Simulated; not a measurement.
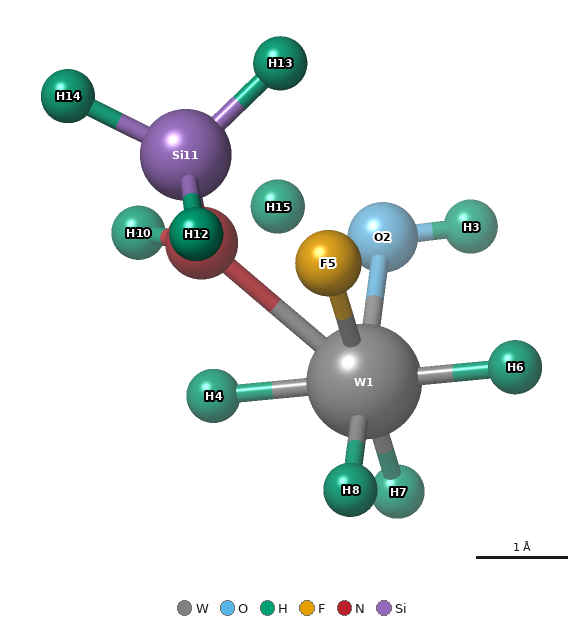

**Figure 1.** The starting structure (ball-and-stick view, seen at a tilt; atoms are numbered from 1 in the order of the input). Sticks mark near contacts.

# Run report: WSiNH10OF, geometry relaxation (part 1 of 2)

WSiNH10OF, computed with RKS PBE/def2-SVP.

The input holds or restrains some coordinates. It belongs to a series of runs on one base structure; here: pulled along the bonds that form and break, towards end A. Figures and captions count atoms from 1; the log counts them from 0 in places.

Input:
```yaml
crystal:
  periodic: [false, false, false]
  atoms:
    - { symbol: W, position_ang: [0.0, 0.0, 0.0] }
    - { symbol: O, position_ang: [0.0, 0.0, 2.29] }
    - { symbol: H, position_ang: [-0.9095, -0.2814, 2.6271] }
    - { symbol: H, position_ang: [1.72, 0.0, 0.0] }
    - { symbol: F, position_ang: [0.0, 1.85, 0.0] }
    - { symbol: H, position_ang: [-1.72, 0.0, 0.0] }
    - { symbol: H, position_ang: [0.0, -1.72, 0.0] }
    - { symbol: H, position_ang: [0.0, 0.0, -1.72] }
    - { symbol: "N", position_ang: [1.5641, 1.6294, 0.7505] }
    - { symbol: H, position_ang: [2.4032, 1.3328, 1.3263] }
    - { symbol: Si, position_ang: [1.3195, 3.3845, 0.3356] }
    - { symbol: H, position_ang: [1.0394, 3.5135, -1.0914] }
    - { symbol: H, position_ang: [0.1949, 3.9141, 1.1014] }
    - { symbol: H, position_ang: [2.5276, 4.1358, 0.6637] }
    - { symbol: H, position_ang: [0.9446, 0.984, 1.9047] }
basis:
  gaussian: { orbitals: def2-SVP }
hamiltonian:
  xc: pbe
relax:
  f_tol: 0.15
  max_steps: 25
  restrain:
    - { distance: [0, 8], at: 3.28, k: 30.0 }
    - { distance: [14, 1], at: 2.21, k: 30.0 }
    - { distance: [0, 1], at: 1.94, k: 30.0 }
    - { distance: [14, 8], at: 1.06, k: 30.0 }
```

Machine: 4 threads of Arm Neoverse V2, 24 GiB of memory available, shared host.

Run as:
```bash
dft run input.yaml --threads 4 --pin off --max-ram 5120MiB --backend cpu --events-out ev --progress --plain --runs-dir out
```

The program's output:
```
The last accepted step is kept in [file] (removed where the run ends without a failure and the disk answers)
Engine: dft, aarch64-unknown-linux-gnu
Functional definition: PBE
  parameter kappa = 0.804
  parameter beta = 0.06672455060314922
  exchange = pbe_x(kappa = kappa, mu = beta*pi^2/3)
  correlation = pbe_c(beta = beta)
1546 factors; their error is unknown
mean field evaluation 1: about -16079.5981 eV, gradient 8.4e1 eV
mean field evaluation 2: about -15801.8252 eV, gradient 3.0e2 eV
mean field evaluation 4: about -16074.6599 eV, gradient 8.9e1 eV
mean field evaluation 8: about -16094.6644 eV, gradient 4.0e0 eV
mean field evaluation 16: about -16094.6590 eV, gradient 2.8e-1 eV
mean field evaluation 32: about -16084.7167 eV, gradient 1.2e1 eV
mean field -16094.65919653 eV, -591.4678161206 hartree, gradient 4.7e-5 eV, S^2 0.000000; 4 other end points of the search recorded, 0 dependent functions left out
the calculation of the forces begins
reference -16094.65926226 eV, -591.4678185361 hartree; 31, 31 occupied and 111, 111 virtual orbitals, 1546 factors
relax step   1: F+E_penalty+E_count = -16094.65919653 eV  Δ(F+E_penalty+E_count) = +0.000e0 eV  max|allowed force component| = 9.926e0 eV/Å  E_restraint = 25.81361153 eV  max|allowed force component, restraints' pulls added| = 2.527e1 eV/Å  Δτ_max = 0.0000 Å  (112 SCF iters, accepted)
  distance W 0 - N 8 = 2.3800 Å
  distance H 14 - O 1 = 1.4174 Å
  distance W 0 - O 1 = 2.2900 Å
  distance H 14 - N 8 = 1.4603 Å
these checks for a lower state are left out or cut short: starts, cluster_reference, orbital_swaps, neighbouring_geometries, increment
1546 factors; their error is unknown
mean field -16096.87733643 eV, -591.5493312586 hartree, gradient 7.5e-5 eV, S^2 0.000000; 0 other end points of the search recorded, 0 dependent functions left out
[... from here on the field's lines of each further geometry are left out, up to the last ...]
relax step   2: F+E_penalty+E_count = -16096.87733643 eV  Δ(F+E_penalty+E_count) = -2.218e0 eV  max|allowed force component| = 5.912e0 eV/Å  E_restraint = 11.22708293 eV  max|allowed force component, restraints' pulls added| = 1.610e1 eV/Å  Δτ_max = 0.1950 Å  (56 SCF iters, accepted)
relax step   3: F+E_penalty+E_count = -16098.31861185 eV  Δ(F+E_penalty+E_count) = -1.441e0 eV  max|allowed force component| = 4.590e0 eV/Å  E_restraint = 3.28195532 eV  max|allowed force component, restraints' pulls added| = 6.403e0 eV/Å  Δτ_max = 0.1983 Å  (48 SCF iters, accepted)
relax step   4: F+E_penalty+E_count = -16099.61872859 eV  Δ(F+E_penalty+E_count) = -1.300e0 eV  max|allowed force component| = 3.748e0 eV/Å  E_restraint = 0.53982913 eV  max|allowed force component, restraints' pulls added| = 3.469e0 eV/Å  Δτ_max = 0.1946 Å  (42 SCF iters, accepted)
relax step   5: F+E_penalty+E_count = -16100.76618318 eV  Δ(F+E_penalty+E_count) = -1.147e0 eV  max|allowed force component| = 2.813e0 eV/Å  E_restraint = 0.09742245 eV  max|allowed force component, restraints' pulls added| = 1.358e0 eV/Å  Δτ_max = 0.1948 Å  (48 SCF iters, accepted)
relax step   6: F+E_penalty+E_count = -16101.58084786 eV  Δ(F+E_penalty+E_count) = -8.147e-1 eV  max|allowed force component| = 2.939e0 eV/Å  E_restraint = 0.08425050 eV  max|allowed force component, restraints' pulls added| = 1.670e0 eV/Å  Δτ_max = 0.2000 Å  (41 SCF iters, accepted)
relax step   7: F+E_penalty+E_count = -16102.36528037 eV  Δ(F+E_penalty+E_count) = -7.844e-1 eV  max|allowed force component| = 1.936e0 eV/Å  E_restraint = 0.05141371 eV  max|allowed force component, restraints' pulls added| = 1.201e0 eV/Å  Δτ_max = 0.1947 Å  (41 SCF iters, accepted)
relax step   8: F+E_penalty+E_count = -16102.88312971 eV  Δ(F+E_penalty+E_count) = -5.178e-1 eV  max|allowed force component| = 1.697e0 eV/Å  E_restraint = 0.02911719 eV  max|allowed force component, restraints' pulls added| = 1.156e0 eV/Å  Δτ_max = 0.2000 Å  (39 SCF iters, accepted)
relax step   9: F+E_penalty+E_count = -16103.21137572 eV  Δ(F+E_penalty+E_count) = -3.282e-1 eV  max|allowed force component| = 1.305e0 eV/Å  E_restraint = 0.02017450 eV  max|allowed force component, restraints' pulls added| = 1.003e0 eV/Å  Δτ_max = 0.1948 Å  (38 SCF iters, accepted)
relax step  10: F+E_penalty+E_count = -16103.46607743 eV  Δ(F+E_penalty+E_count) = -2.547e-1 eV  max|allowed force component| = 1.527e0 eV/Å  E_restraint = 0.01870142 eV  max|allowed force component, restraints' pulls added| = 1.527e0 eV/Å  Δτ_max = 0.1942 Å  (37 SCF iters, accepted)
relax step  11: F+E_penalty+E_count = -16103.63561940 eV  Δ(F+E_penalty+E_count) = -1.695e-1 eV  max|allowed force component| = 1.419e0 eV/Å  E_restraint = 0.01418042 eV  max|allowed force component, restraints' pulls added| = 1.419e0 eV/Å  Δτ_max = 0.1972 Å  (38 SCF iters, accepted)
relax step  12: F+E_penalty+E_count = -16103.74287051 eV  Δ(F+E_penalty+E_count) = -1.073e-1 eV  max|allowed force component| = 1.114e0 eV/Å  E_restraint = 0.01128823 eV  max|allowed force component, restraints' pulls added| = 8.795e-1 eV/Å  Δτ_max = 0.1870 Å  (38 SCF iters, accepted)
relax step  13: F+E_penalty+E_count = -16103.77292269 eV  Δ(F+E_penalty+E_count) = -3.005e-2 eV  max|allowed force component| = 1.013e0 eV/Å  E_restraint = 0.00945621 eV  max|allowed force component, restraints' pulls added| = 6.992e-1 eV/Å  Δτ_max = 0.1038 Å  (34 SCF iters, accepted)
relax step  14: F+E_penalty+E_count = -16103.80828924 eV  Δ(F+E_penalty+E_count) = -3.537e-2 eV  max|allowed force component| = 1.091e0 eV/Å  E_restraint = 0.01717269 eV  max|allowed force component, restraints' pulls added| = 9.423e-1 eV/Å  Δτ_max = 0.2000 Å  (38 SCF iters, accepted)
relax step  15: F+E_penalty+E_count = -16103.83779888 eV  Δ(F+E_penalty+E_count) = -2.951e-2 eV  max|allowed force component| = 7.242e-1 eV/Å  E_restraint = 0.01474440 eV  max|allowed force component, restraints' pulls added| = 3.835e-1 eV/Å  Δτ_max = 0.1016 Å  (33 SCF iters, accepted)
relax step  16: F+E_penalty+E_count = -16103.86252124 eV  Δ(F+E_penalty+E_count) = -2.472e-2 eV  max|allowed force component| = 7.777e-1 eV/Å  E_restraint = 0.01807759 eV  max|allowed force component, restraints' pulls added| = 4.075e-1 eV/Å  Δτ_max = 0.2000 Å  (33 SCF iters, accepted)
relax step  17: F+E_penalty+E_count = -16103.87329060 eV  Δ(F+E_penalty+E_count) = -1.077e-2 eV  max|allowed force component| = 7.208e-1 eV/Å  E_restraint = 0.01455862 eV  max|allowed force component, restraints' pulls added| = 1.919e-1 eV/Å  Δτ_max = 0.1664 Å  (33 SCF iters, accepted)
relax step  18: F+E_penalty+E_count = -16103.87975643 eV  Δ(F+E_penalty+E_count) = -6.466e-3 eV  max|allowed force component| = 6.978e-1 eV/Å  E_restraint = 0.01342347 eV  max|allowed force component, restraints' pulls added| = 2.176e-1 eV/Å  Δτ_max = 0.0986 Å  (33 SCF iters, accepted)
relax step  19: F+E_penalty+E_count = -16103.88687814 eV  Δ(F+E_penalty+E_count) = -7.122e-3 eV  max|allowed force component| = 6.760e-1 eV/Å  E_restraint = 0.01342012 eV  max|allowed force component, restraints' pulls added| = 1.813e-1 eV/Å  Δτ_max = 0.0928 Å  (32 SCF iters, accepted)
the calculation of the forces begins
reference -16103.89402139 eV, -591.8071896748 hartree; 31, 31 occupied and 111, 111 virtual orbitals, 1546 factors
relax step  20: F+E_penalty+E_count = -16103.89394912 eV  Δ(F+E_penalty+E_count) = -7.071e-3 eV  max|allowed force component| = 6.635e-1 eV/Å  E_restraint = 0.01378844 eV  max|allowed force component, restraints' pulls added| = 1.296e-1 eV/Å  Δτ_max = 0.1046 Å  (32 SCF iters, accepted)
```

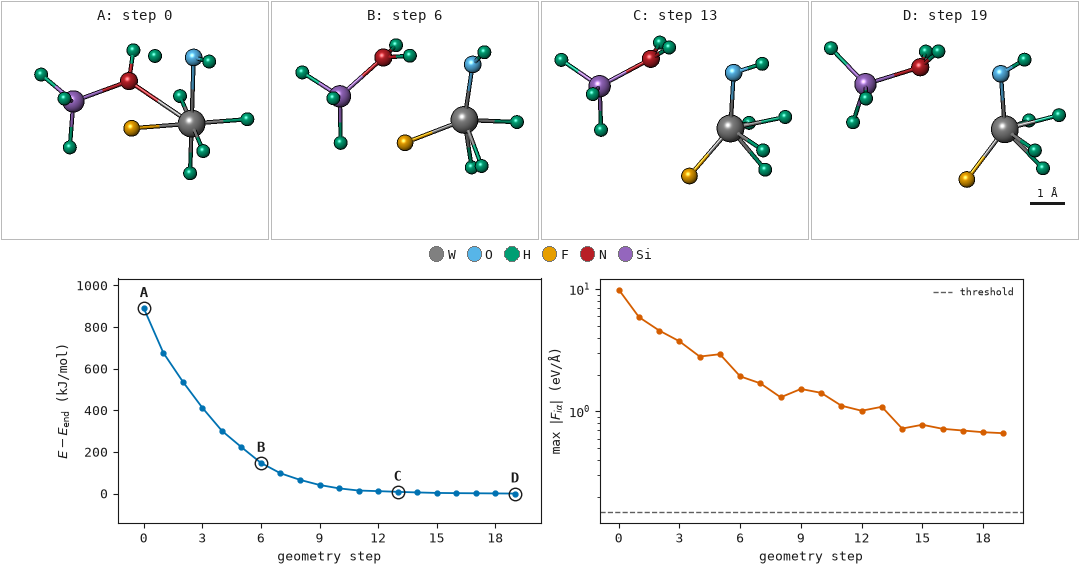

**Figure 2.** Frames of the restrained relaxation (ball-and-stick view, seen at a tilt) above the curves, on which the letters mark them (the first geometry is step 0 here and step 1 in the log).

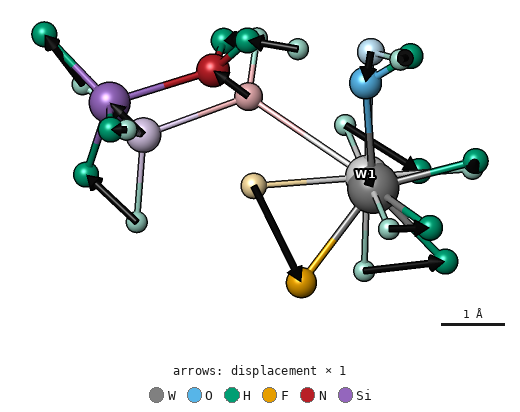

**Figure 3.** Start (faint) and end (solid) with the displacements as black arrows, at true length (ball-and-stick view, seen at a tilt). The two geometries are laid on each other by the best rigid fit. After 19 geometry steps the energy has fallen by 891.0 kJ/mol. Largest force component: 9.9 eV/Å at the start, 0.66 eV/Å at the end. The atom that moves furthest after the best rigid fit is F5 (1.74 Å). By element the largest moves are F 1.74 Å, H 1.44 Å, Si 0.75 Å, N 0.70 Å, O 0.51 Å, W 0.22 Å. Among the contacts that change: W1–N9 2.380 → 3.258 Å, N9–H15 1.460 → 1.046 Å, W1–O2 2.290 → 1.927 Å, Si11–H14 1.460 → 1.519 Å. New bonds form: N9–H15 (1.46 → 1.05 Å). Bonds break: W1–N9 (2.38 → 3.26 Å). Among the angles that change: H4–W1–H6 180.0° → 119.4°, O2–W1–H8 180.0° → 138.5°, O2–W1–F5 90.0° → 129.9°. (Atoms are counted from 1 in the order of the input.)

```
  distance W 0 - N 8 = 3.2577 Å
  distance H 14 - O 1 = 2.2166 Å
  distance W 0 - O 1 = 1.9266 Å
  distance H 14 - N 8 = 1.0458 Å
1546 factors; their error is unknown
mean field -16103.89394912 eV, -591.8071870188 hartree, gradient 2.5e-5 eV, S^2 0.000000; 1 other end points of the search recorded, 0 dependent functions left out
the calculation of the forces begins
reference -16103.89402139 eV, -591.8071896748 hartree; 31, 31 occupied and 111, 111 virtual orbitals, 1546 factors
Total energy: -16103.89402139 eV, -591.8071896748 hartree
Atom 0 at    -0.214673    -0.038495    -0.112416 Å, force     0.479335     0.399036     0.573664 eV/Å
Atom 1 at    -0.147430     0.092114     1.808603 Å, force    -0.133362    -0.139787    -0.306274 eV/Å
Atom 2 at    -0.515077    -0.552478     2.441982 Å, force     0.014870     0.019782    -0.030042 eV/Å
Atom 3 at     1.027894    -1.072275    -0.645244 Å, force     0.001708    -0.017624     0.001565 eV/Å
Atom 4 at    -0.761288     1.246167    -1.404508 Å, force    -0.019533     0.016900    -0.002892 eV/Å
Atom 5 at    -1.778890    -0.616202    -0.021283 Å, force    -0.052935    -0.016492     0.005240 eV/Å
Atom 6 at    -0.454212    -1.657357     0.327851 Å, force     0.003156     0.030217     0.007289 eV/Å
Atom 7 at    -0.776021    -1.107115    -1.284982 Å, force     0.016211     0.024334    -0.006755 eV/Å
Atom 8 at     1.909948     2.118014     1.091076 Å, force    -0.663456    -0.561082     0.205360 eV/Å
Atom 9 at     2.859760     1.730573     1.045932 Å, force    -0.059129     0.019568    -0.021171 eV/Å
Atom 10 at     1.695387     3.857424     0.825687 Å, force     0.044501    -0.027966     0.021527 eV/Å
Atom 11 at     1.959493     4.167742    -0.625855 Å, force    -0.007438    -0.012981     0.105309 eV/Å
Atom 12 at     0.267107     4.165492     1.187334 Å, force     0.070518    -0.016909    -0.033797 eV/Å
Atom 13 at     2.614329     4.729552     1.663396 Å, force    -0.095732    -0.082639    -0.071059 eV/Å
Atom 14 at     1.397472     1.679543     1.890326 Å, force     0.401286     0.365641    -0.447963 eV/Å
Dipole moment:     0.385868     0.177428     0.722811 e Å
```

Trajectory as extended XYZ (Å, eV, eV/Å), 15 of the 20 frames kept, from step=1 to step=20:
```
15
Properties=species:S:1:pos:R:3:forces:R:3 step=1 energy=-16094.65920
W     0.0000    0.0000    0.0000    1.6913   2.0825   4.2973
O     0.0000    0.0000    2.2900   -0.5450  -0.4137  -2.1024
H    -0.9095   -0.2814    2.6271    1.2838   0.6917  -0.0347
H     1.7200    0.0000    0.0000    1.8173  -1.8124  -1.4736
F     0.0000    1.8500    0.0000   -9.9260   3.9716  -4.9279
H    -1.7200    0.0000    0.0000   -1.2021  -1.4656  -0.5929
H     0.0000   -1.7200    0.0000   -0.1233  -0.6498  -0.0544
H     0.0000    0.0000   -1.7200   -0.0203  -0.1460  -0.1500
N     1.5641    1.6294    0.7505    6.4569  -4.6561   7.2678
H     2.4032    1.3328    1.3263    0.6729   0.6081  -0.8932
Si    1.3195    3.3845    0.3356   -0.1077  -0.3611   0.0218
H     1.0394    3.5135   -1.0914    0.1944   0.2688  -0.7435
H     0.1949    3.9141    1.1014   -0.4478   0.4588   0.5031
H     2.5276    4.1358    0.6637    0.8714   0.1764   0.3318
H     0.9446    0.9840    1.9047   -0.6159   1.2467  -1.4492
15
Properties=species:S:1:pos:R:3:forces:R:3 step=2 energy=-16096.87734
W    -0.1040   -0.0794    0.0509    3.0382   4.1156   5.9119
O    -0.0721   -0.0909    2.2155    0.0062  -0.1061  -2.7256
H    -0.9250   -0.2848    2.6374   -0.1928  -0.0914   0.5689
H     1.7310   -0.0202   -0.0157    0.4782  -0.6078  -2.0081
F    -0.0683    1.8599   -0.0331   -4.8858   0.5439  -2.8614
H    -1.7440   -0.0196   -0.0071   -2.2965  -0.8561  -1.7317
H    -0.0029   -1.7353    0.0001    0.2318  -1.6417  -0.3732
H    -0.0012   -0.0031   -1.7168   -0.2645  -0.3035   0.4513
N     1.6718    1.7015    0.8842   -0.2791  -4.1175   4.7107
H     2.4577    1.3351    1.3467    3.2385   0.1505   0.3011
Si    1.3183    3.3892    0.3370   -0.2697  -0.3963   0.0633
H     1.0424    3.5151   -1.0986    0.2934   0.1721  -0.5857
H     0.1904    3.9196    1.1068   -0.3436   0.4260   0.4338
H     2.5359    4.1383    0.6670    0.7237   0.2704   0.2289
H     1.0539    1.1173    1.8136    0.5218   2.4420  -2.3839
```

Cost: the PBE/def2-SVP relaxation behind this (15 atoms in its input) took 47 s (wall time) on 4 threads of Arm Neoverse V2. The machine was shared with other jobs. The program was a development build.
